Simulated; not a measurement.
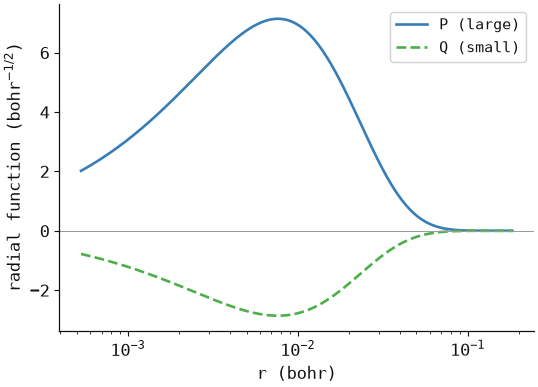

System: the Am⁹¹⁺ ion, configuration [He] 2s2. Level of theory: Dirac Kohn-Sham, PBE, spin-unpolarised, spherical densities, finite nucleus. Computed with the in-house radial solver.

The plot shows the large and small radial components of the 1s1/2 spinor.

**Describe it and give its main numbers.**

The spinor has κ = −1: the large component has l = 0 and 0 radial nodes, the small one has l = 1. The small component carries 14 % of the norm; ⟨r⟩ = 0.0130 bohr and the eigenvalue is −138.3 keV.

Cost: the run behind this needed 0.03 s (wall time) on one thread of Arm Neoverse V2. The host was shared with other jobs, which can slow a run.
